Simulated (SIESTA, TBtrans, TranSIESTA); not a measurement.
# Green-function transport: 11 atomic layers of GaAs(001), As-terminated, between Al(100) leads (relaxed at zero bias, lead layers held)

Aim: how much does the transmission of 11 atomic layers of GaAs(001), As-terminated, between Al(100) leads (relaxed at zero bias, lead layers held) hang on the level of theory, and what does each level cost? The current runs along the third cell vector; the first and last atoms are layers of the leads.

Main program and level: SIESTA 5.4.2, TranSIESTA 5.4.2 and TBtrans 5.4.2; PBE, numerical atomic orbitals (DZP), PseudoDojo norm-conserving files converted to PSML; other levels are named step by step, in the first sound run; inputs show where later runs differ.

### Step 1. Set-up

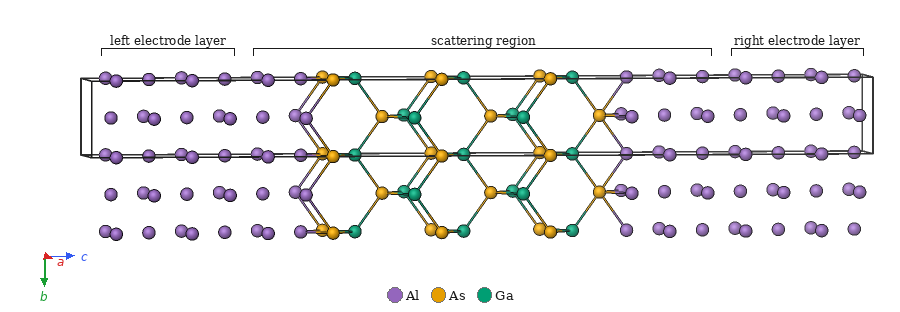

The cell as given, from the side, with the c axis across the page (aluminium purple, arsenic orange, gallium teal). 1×2×1 cells are drawn. Some periodic images of atoms are drawn too.

The cell holds 37 atoms: 26 Al, 6 As and 5 Ga. Its edges and angles: a = 4.040 Å, b = 4.040 Å, c = 41.575 Å, α = 90.0°, β = 90.0°, γ = 90.0°. Regions: left electrode layer, 8 atoms (8 Al); scattering region, 21 atoms (10 Al, 6 As and 5 Ga); right electrode layer, 8 atoms (8 Al). The structure's axis is c.

### Step 2. Relaxing the channel

The cell was put together by a script, and a conductance hangs on how the channel binds, so the channel relaxes first, in a cell of fixed length. The input lists the atoms that are held; the electrode layers are among them, since they must match the electrode run.

The input, RELAX.fdf:

```
SystemLabel RELAX
NumberOfAtoms 37
NumberOfSpecies 3
%block ChemicalSpeciesLabel
  1 13 Al
  2 33 As
  3 31 Ga
%endblock ChemicalSpeciesLabel
LatticeConstant 1.0 Ang
%block LatticeVectors
  4.040000 0.000000 0.000000
  0.000000 4.040000 0.000000
  0.000000 0.000000 41.574798
%endblock LatticeVectors
AtomicCoordinatesFormat Ang
%block AtomicCoordinatesAndAtomicSpecies
  0.000000 0.000000 1.010000 1
  2.020000 2.020000 1.010000 1
  2.020000 0.000000 3.030000 1
  0.000000 2.020000 3.030000 1
  0.000000 0.000000 5.050000 1
  2.020000 2.020000 5.050000 1
  2.020000 0.000000 7.070000 1
  0.000000 2.020000 7.070000 1
  0.000000 0.000000 9.090000 1
  2.020000 2.020000 9.090000 1
  2.020000 0.000000 11.110000 1
  0.000000 2.020000 11.110000 1
  0.000000 0.000000 12.548749 2
  2.020000 0.000000 13.994479 3
  2.020000 2.020000 15.440209 2
  0.000000 2.020000 16.885939 3
  0.000000 0.000000 18.331669 2
  2.020000 0.000000 19.777399 3
  2.020000 2.020000 21.223129 2
  0.000000 2.020000 22.668859 3
  0.000000 0.000000 24.114588 2
  2.020000 0.000000 25.560318 3
  2.020000 2.020000 27.006048 2
  2.020000 0.000000 28.444798 1
  0.000000 2.020000 28.444798 1
  0.000000 0.000000 30.464798 1
  2.020000 2.020000 30.464798 1
  2.020000 0.000000 32.484798 1
  0.000000 2.020000 32.484798 1
  0.000000 0.000000 34.504798 1
  2.020000 2.020000 34.504798 1
  2.020000 0.000000 36.524798 1
  0.000000 2.020000 36.524798 1
  0.000000 0.000000 38.544798 1
  2.020000 2.020000 38.544798 1
  2.020000 0.000000 40.564798 1
  0.000000 2.020000 40.564798 1
%endblock AtomicCoordinatesAndAtomicSpecies
XC.Functional GGA
XC.Authors PBE
PAO.BasisSize DZP
PAO.EnergyShift 0.01 Ry
PAO.SplitNorm 0.15
Mesh.Cutoff 250 Ry
ElectronicTemperature 800 K
Spin non-polarized
MaxSCFIterations 70
SCF.MustConverge true
SCF.DM.Tolerance 0.001
SCF.H.Tolerance 0.01 eV
SCF.Mixer.Method Pulay
SCF.Mixer.Weight 0.05
SCF.Mixer.History 10
WriteMullikenPop 1
%block kgrid.MonkhorstPack
  4 0 0 0.0
  0 4 0 0.0
  0 0 1 0.0
%endblock kgrid.MonkhorstPack
Diag.ParallelOverK true
MD.TypeOfRun Broyden
MD.Steps 16
MD.MaxForceTol 0.08 eV/Ang
MD.MaxDispl 0.15 Ang
Geometry.Must.Converge false
WriteForces true
WriteMDXmol true
%block Geometry.Constraints
  atom [1 -- 8]
  atom [30 -- 37]
%endblock Geometry.Constraints
```

Run with:

```console
OMP_NUM_THREADS=1 mpirun -n 4 siesta RELAX.fdf > relax.out
```

The program printed:

```text
[set-up: chosen lines alone; mixer, timer, moment and ruler lines and repeats of a warning are left out throughout]
                           *  WELCOME TO SIESTA  *
reinit: Reading from file RELAX.fdf
reinit: System Label: RELAX
Semicore shell(s) with 10 electrons included in the valence for As
Semicore shell(s) with 10 electrons included in the valence for Ga
%block PAO.Basis                 # Define Basis set
# WARNING: This information might be incomplete!
Al                    2                    # Species label, number of l-shells
 n=3   0   2                         # n, l, Nzeta
   6.130      4.449
   1.000      1.000
 n=3   1   2 P   1                   # n, l, Nzeta, Polarization, NzetaPol
   7.969      5.883
   1.000      1.000
As                    4                    # Species label, number of l-shells
 n=4   0   2                         # n, l, Nzeta
   4.878      3.442
   1.000      1.000
 n=4   1   2                         # n, l, Nzeta
   6.330      4.543
   1.000      1.000
 n=3   2   1                         # n, l, Nzeta
   2.547
   1.000
 n=4   2   1                         # n, l, Nzeta
   6.330
   1.000
Ga                    4                    # Species label, number of l-shells
 n=4   0   2                         # n, l, Nzeta
   5.761      4.135
   1.000      1.000
 n=4   1   2                         # n, l, Nzeta
   7.969      5.866
   1.000      1.000
 n=3   2   1                         # n, l, Nzeta
   3.094
   1.000
 n=4   2   1                         # n, l, Nzeta
   7.969
   1.000
%endblock PAO.Basis
siesta: System type = bulk
initatomlists: Number of atoms, orbitals, and projectors:     37   536   666
redata: Spin configuration                          = none
redata: Mesh Cutoff                                 =   250.0000 Ry
redata: Max. number of SCF Iter                     =       70
Total number of electrons:   233.000000
siesta: k-grid: Number of k-points = 11
  [ 1 -- 8 ]
  [ 30 -- 37 ]
                        Begin Broyden opt. move =      0
Attempting to read DM from file... Failed...
InitMesh: MESH = 40 x 40 x 400 = 640000
InitMesh: Mesh cutoff (required, used) =   250.000   255.836 Ry
[...]
iscf     Eharris(eV)        E_KS(eV)     FreeEng(eV)     dDmax    Ef(eV) dHmax(eV)
   scf:    1   -28958.013414   -29244.637076   -29244.849561  1.653046 -4.461781 65.130901
   scf:    2   -18224.872307   -26004.158856   -26004.354922  1.247233 -3.790557412.267146
   scf:    3   -28932.159700   -29334.280802   -29334.460456  1.254290 -4.293520 25.708862
   scf:    4   -29351.263902   -29345.092370   -29345.277968  0.041579 -4.230203 13.560288
   scf:    5   -29347.400859   -29346.347585   -29346.534080  0.015811 -4.203776 10.485147
   scf:    6   -29348.337924   -29347.787327   -29347.973592  0.025509 -4.159151  3.741047
   scf:    7   -29347.832313   -29347.818808   -29348.005031  0.002311 -4.158474  3.464295
   scf:    8   -29347.952135   -29348.000568   -29348.185906  0.033931 -4.152056  2.073832
   scf:    9   -29348.259843   -29348.180019   -29348.366181  0.052561 -4.196423  0.402496
   scf:   10   -29348.188230   -29348.187648   -29348.373823  0.010443 -4.205634  0.731374
   scf:   11   -29348.208380   -29348.200065   -29348.385783  0.014867 -4.214382  0.477926
   scf:   12   -29348.203903   -29348.202379   -29348.387974  0.002672 -4.215392  0.273222
[... 158 or more further cycles, with the geometry moves between them ...]
   scf:    3   -40030.439105   -29164.398654   -29164.611351131.565908 -4.089572101.016349
   scf:    4   -29373.222582   -29339.666591   -29339.851979  0.206081 -4.191706 21.313115
   scf:    5   -29349.255331   -29346.874187   -29347.061859  0.019193 -4.207845 12.181528
   scf:    6   -29349.945557   -29348.697538   -29348.884484  0.015006 -4.226824  6.535239
   scf:    7   -29349.093560   -29348.903162   -29349.090038  0.003618 -4.230719  5.597549
   scf:    8   -29349.705595   -29349.492187   -29349.678177  0.018106 -4.256752  1.152642
   scf:    9   -29349.484275   -29349.515275   -29349.700951  0.005865 -4.267671  0.539784
   scf:   10   -29349.513016   -29349.519211   -29349.705063  0.002901 -4.263611  0.226209
   scf:   11   -29349.520516   -29349.520011   -29349.705872  0.000292 -4.264229  0.115005
   scf:   12   -29349.520328   -29349.520198   -29349.706069  0.000572 -4.264513  0.064795
   scf:   13   -29349.520309   -29349.520306   -29349.706163  0.000588 -4.264856  0.014472
   scf:   14   -29349.520323   -29349.520317   -29349.706170  0.000273 -4.264789  0.009043
SCF Convergence by DM+H criterion
max |DM_out - DM_in|         :     0.0002726272
max |H_out - H_in|      (eV) :     0.0090431009
SCF cycle converged after 14 iterations
[...]
siesta: E_KS(eV) =           -29349.5203
[...]
Max    0.061394    constrained
[...]
outcoor: Relaxed atomic coordinates (Ang):
[...]
siesta: Final energy (eV):
siesta:  Band Struct. =   -4507.586432
siesta:       Kinetic =   21613.444175
siesta:       Hartree =   96368.050579
siesta:         Edftu =       0.000000
siesta:       Eso     =       0.000000
siesta:    Ext. field =       0.000000
siesta:         Exch. =   -7043.352332
siesta:         Corr. =    -460.532875
siesta:     Bulk bias =       0.000000
siesta:   Exch.-corr. =   -7503.885208
siesta:  Ion-electron = -213622.884848
siesta:       Ion-ion =   73795.754986
siesta:       Ekinion =       0.000000
siesta: D3 dispersion =       0.000000
siesta:         Total =  -29349.520317
siesta:         Fermi =      -4.264789
[...]
WARNING: BASIS_ENTHALPY and BASIS_HARRIS_ENTHALPY files are deprecated. They will be removed in future releases.
[...]
Job completed
Job completed
```

Wall time 20 min (4 MPI ranks of Arm Neoverse V1, shared host); peak memory 1.9 GiB.

The steps of the relaxation:

| step | energy less that of the first step (eV) |
| --- | --- |
| 1 | 0.0000 |
| 2 | -0.4085 |
| 3 | -0.9814 |
| 4 | -1.0891 |
| 5 | -1.1712 |
| 6 | -1.2552 |
| 7 | -1.2689 |
| 8 | -1.3064 |
| 9 | -1.3081 |
| 10 | -1.3088 |

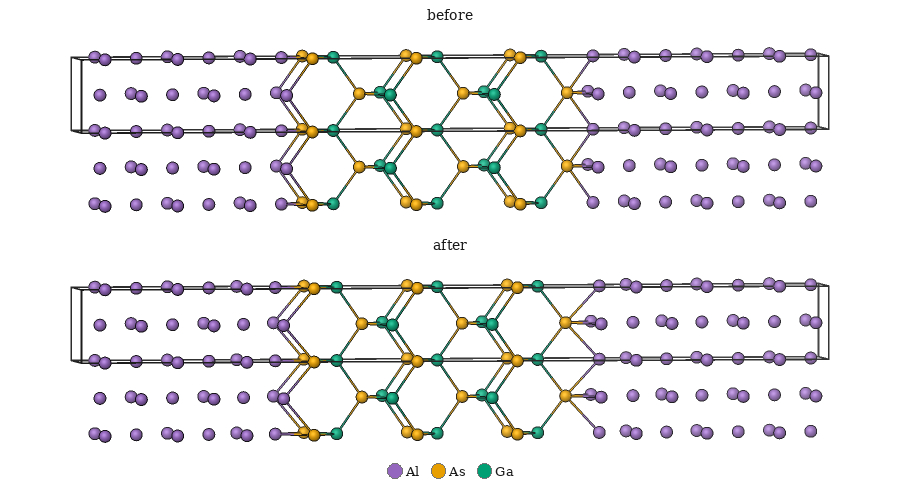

Before and after, at one scale.

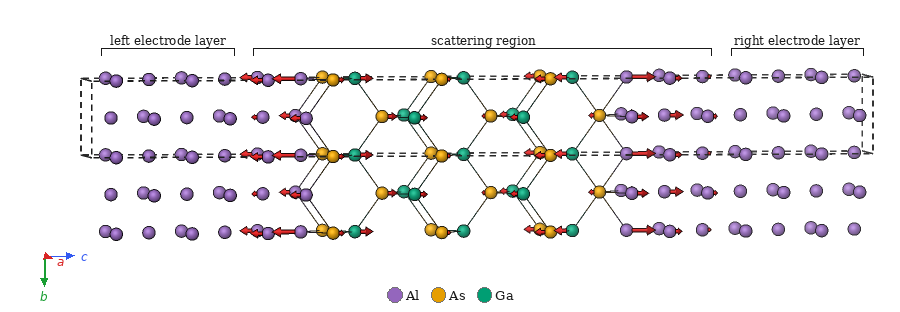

Displacements in the relaxation, exaggerated; the longest in the cell stands for 0.35 Å. 1×2×1 cells are drawn. Some periodic images of atoms are drawn too.

The atoms that moved most (Å):

| atom | dx | dy | dz | length |
| --- | --- | --- | --- | --- |
| Al24 | 0.000 | 0.000 | 0.351 | 0.351 |
| Al11 | 0.000 | 0.000 | -0.344 | 0.344 |
| Al27 | 0.000 | 0.000 | 0.205 | 0.205 |
| Ga22 | 0.000 | 0.000 | -0.193 | 0.193 |
| Ga14 | 0.000 | 0.000 | 0.192 | 0.192 |
| Al9 | 0.000 | 0.000 | -0.184 | 0.184 |
| Al25 | 0.000 | 0.000 | 0.172 | 0.172 |
| Al12 | 0.000 | 0.000 | -0.163 | 0.163 |

Final coordinates:

```xyz
37
Lattice="4.0400 0.0000 0.0000 0.0000 4.0400 0.0000 0.0000 0.0000 41.5748" Properties=species:S:1:pos:R:3 pbc="T T T"
Al    0.0000    0.0000    1.0100
Al    2.0200    2.0200    1.0100
Al    2.0200    0.0000    3.0300
Al    0.0000    2.0200    3.0300
Al    0.0000    0.0000    5.0500
Al    2.0200    2.0200    5.0500
Al    2.0200    0.0000    7.0700
Al    0.0000    2.0200    7.0700
Al    0.0000    0.0000    8.9057
Al    2.0200    2.0200    9.0011
Al    2.0200    0.0000   10.7661
Al    0.0000    2.0200   10.9470
As    0.0000    0.0000   12.6430
Ga    2.0200    0.0000   14.1869
As    2.0200    2.0200   15.5905
Ga    0.0000    2.0200   17.0006
As    0.0000    0.0000   18.3918
Ga    2.0200    0.0000   19.7770
As    2.0200    2.0200   21.1647
Ga    0.0000    2.0200   22.5533
As    0.0000    0.0000   23.9566
Ga    2.0200    0.0000   25.3672
As    2.0200    2.0200   26.9186
Al    2.0200    0.0000   28.7961
Al    0.0000    2.0200   28.6167
Al    0.0000    0.0000   30.5710
Al    2.0200    2.0200   30.6702
Al    2.0200    0.0000   32.5394
Al    0.0000    2.0200   32.5548
Al    0.0000    0.0000   34.5048
Al    2.0200    2.0200   34.5048
Al    2.0200    0.0000   36.5248
Al    0.0000    2.0200   36.5248
Al    0.0000    0.0000   38.5448
Al    2.0200    2.0200   38.5448
Al    2.0200    0.0000   40.5648
Al    0.0000    2.0200   40.5648
```

This step gave:

- free energy: -29349.7062 eV
- Fermi energy: -4.265 eV
- orbitals: 536
- largest force component on a free atom: 0.06139 eV/Å
- geometry steps: 11

The path lists 10 of the run's 11 geometries; the energy of the last one is missing from the table. From the first geometry to the last the energy changes by -1.31 eV.

### Step 3. One principal layer of the lead

This step: PBE, numerical atomic orbitals (DZP), PseudoDojo norm-conserving files converted to PSML; periodic bulk run (SIESTA 5.4.2).

System of this step: principal layer of the lead. It takes space group Fm-3m (No. 225, cubic). Conventional cell: a = 4.040 Å, b = 4.040 Å, c = 4.040 Å, α = 90.00°, β = 90.00°, γ = 90.00°. Nearest to Al lie 12 Al at 2.86 Å.

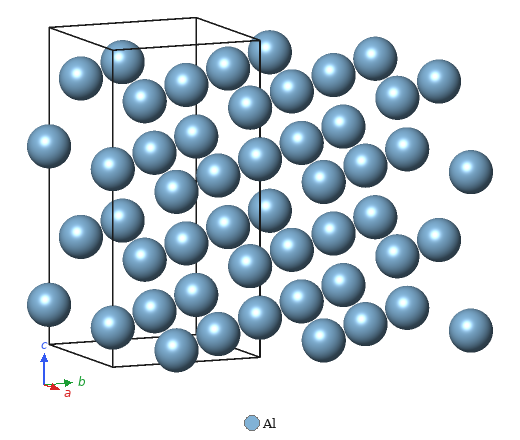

The cell of this step (aluminium light blue). 2×2×1 cells are drawn. Some periodic images of atoms are drawn too.

The half-infinite leads enter through self-energies, which come from the Hamiltonian of one bulk principal layer. This run also gives the lead's Fermi level, to which the junction is matched.

The input, ELEC.fdf:

```
SystemLabel ELEC
NumberOfAtoms 8
NumberOfSpecies 3
%block ChemicalSpeciesLabel
  1 13 Al
  2 33 As
  3 31 Ga
%endblock ChemicalSpeciesLabel
LatticeConstant 1.0 Ang
%block LatticeVectors
  4.040000 0.000000 0.000000
  0.000000 4.040000 0.000000
  0.000000 0.000000 8.080000
%endblock LatticeVectors
AtomicCoordinatesFormat Ang
%block AtomicCoordinatesAndAtomicSpecies
  0.000000 0.000000 1.010000 1
  2.020000 2.020000 1.010000 1
  2.020000 0.000000 3.030000 1
  0.000000 2.020000 3.030000 1
  0.000000 0.000000 5.050000 1
  2.020000 2.020000 5.050000 1
  2.020000 0.000000 7.070000 1
  0.000000 2.020000 7.070000 1
%endblock AtomicCoordinatesAndAtomicSpecies
XC.Functional GGA
XC.Authors PBE
PAO.BasisSize DZP
PAO.EnergyShift 0.01 Ry
PAO.SplitNorm 0.15
Mesh.Cutoff 250 Ry
ElectronicTemperature 300 K
Spin non-polarized
MaxSCFIterations 200
SCF.MustConverge true
SCF.DM.Tolerance 0.0001
SCF.H.Tolerance 0.001 eV
SCF.Mixer.Method Pulay
SCF.Mixer.Weight 0.05
SCF.Mixer.History 10
WriteMullikenPop 1
%block kgrid.MonkhorstPack
  6 0 0 0.0
  0 6 0 0.0
  0 0 12 0.0
%endblock kgrid.MonkhorstPack
Diag.ParallelOverK true
TS.HS.Save true
TS.DE.Save true
```

Run with:

```console
OMP_NUM_THREADS=1 mpirun -n 4 siesta ELEC.fdf > dzp.lead.out
```

The program printed:

```text
[set-up: chosen lines alone; mixer, timer, moment and ruler lines and repeats of a warning are left out throughout]
                           *  WELCOME TO SIESTA  *
reinit: Reading from file ELEC.fdf
reinit: System Label: ELEC
Semicore shell(s) with 10 electrons included in the valence for As
Semicore shell(s) with 10 electrons included in the valence for Ga
%block PAO.Basis                 # Define Basis set
# WARNING: This information might be incomplete!
Al                    2                    # Species label, number of l-shells
 n=3   0   2                         # n, l, Nzeta
   6.130      4.449
   1.000      1.000
 n=3   1   2 P   1                   # n, l, Nzeta, Polarization, NzetaPol
   7.969      5.883
   1.000      1.000
As                    4                    # Species label, number of l-shells
 n=4   0   2                         # n, l, Nzeta
   4.878      3.442
   1.000      1.000
 n=4   1   2                         # n, l, Nzeta
   6.330      4.543
   1.000      1.000
 n=3   2   1                         # n, l, Nzeta
   2.547
   1.000
 n=4   2   1                         # n, l, Nzeta
   6.330
   1.000
Ga                    4                    # Species label, number of l-shells
 n=4   0   2                         # n, l, Nzeta
   5.761      4.135
   1.000      1.000
 n=4   1   2                         # n, l, Nzeta
   7.969      5.866
   1.000      1.000
 n=3   2   1                         # n, l, Nzeta
   3.094
   1.000
 n=4   2   1                         # n, l, Nzeta
   7.969
   1.000
%endblock PAO.Basis
siesta: System type = bulk
initatomlists: Number of atoms, orbitals, and projectors:      8   104   144
redata: Spin configuration                          = none
redata: Mesh Cutoff                                 =   250.0000 Ry
redata: Max. number of SCF Iter                     =      200
Total number of electrons:    24.000000
siesta: k-grid: Number of k-points = 240
Attempting to read DM from file... Failed...
InitMesh: MESH = 40 x 40 x 80 = 128000
InitMesh: Mesh cutoff (required, used) =   250.000   270.931 Ry
[...]
iscf     Eharris(eV)        E_KS(eV)     FreeEng(eV)     dDmax    Ef(eV) dHmax(eV)
   scf:    1     -481.147453     -503.927967     -503.934784  1.649032 -4.636095  0.067310
   scf:    2     -503.929776     -503.928872     -503.935675  0.001825 -4.638046  0.063763
   scf:    3     -503.944680     -503.936961     -503.943513  0.031350 -4.674438  0.000718
   scf:    4     -503.936961     -503.936961     -503.943513  0.000088 -4.674454  0.000393
SCF Convergence by DM+H criterion
max |DM_out - DM_in|         :     0.0000877021
max |H_out - H_in|      (eV) :     0.0003925627
SCF cycle converged after 4 iterations
[...]
siesta: E_KS(eV) =             -503.9370
[...]
Max    0.000000    constrained
[...]
siesta: Final energy (eV):
siesta:  Band Struct. =    -218.886643
siesta:       Kinetic =     184.733382
siesta:       Hartree =       0.758934
siesta:         Edftu =       0.000000
siesta:       Eso     =       0.000000
siesta:    Ext. field =       0.000000
siesta:         Exch. =    -201.165648
siesta:         Corr. =     -34.619771
siesta:     Bulk bias =       0.000000
siesta:   Exch.-corr. =    -235.785420
siesta:  Ion-electron =    -168.999287
siesta:       Ion-ion =    -284.644571
siesta:       Ekinion =       0.000000
siesta: D3 dispersion =       0.000000
siesta:         Total =    -503.936961
siesta:         Fermi =      -4.674454
[...]
WARNING: BASIS_ENTHALPY and BASIS_HARRIS_ENTHALPY files are deprecated. They will be removed in future releases.
[...]
Mulliken Atomic Populations:
Atom #   charge [q] valence [e]  Species
     1     0.000000    3.000000  Al
     2     0.000000    3.000000  Al
     3     0.000000    3.000000  Al
     4    -0.000000    3.000000  Al
     5     0.000000    3.000000  Al
     6    -0.000000    3.000000  Al
     7    -0.000000    3.000000  Al
     8    -0.000000    3.000000  Al
--------------------
 Total     0.000000
[...]
Job completed
Job completed
```

It took 16 s on 4 MPI ranks; peak memory 0.91 GiB.

Numbers from this step:

| Quantity | Value |
| --- | --- |
| free energy | -503.9435 eV |
| Fermi energy | -4.674 eV |
| orbitals | 104 |
| largest coupling past the next principal layer | 0 eV |

SIESTA lists orbital radii in bohr. The longest on the lead's atoms, 7.97 bohr, is 4.22 Å, so two such orbitals overlap up to 8.43 Å; the nearest atoms of layers two apart are 10.30 Å apart. The projectors of the pseudopotentials let the Hamiltonian reach a little farther than the overlap.

The open system couples each principal layer to its neighbours alone. The stored Hamiltonian has no element past the next layer.

(Continued in part 2 of 4.)

[Logs are printed without paths, hosts, clocks, repeated set-up lines and the standing remarks that a program may print on its own settings, such as how far it seeks lower states.]

[Hosts, paths, dates, database ids (printed as entryN), source tags and the programs' standing remarks are cut or masked in the printed files.]

[The hand estimate by Mott's formula is printed only where it lies within 25 % of the full integral.]
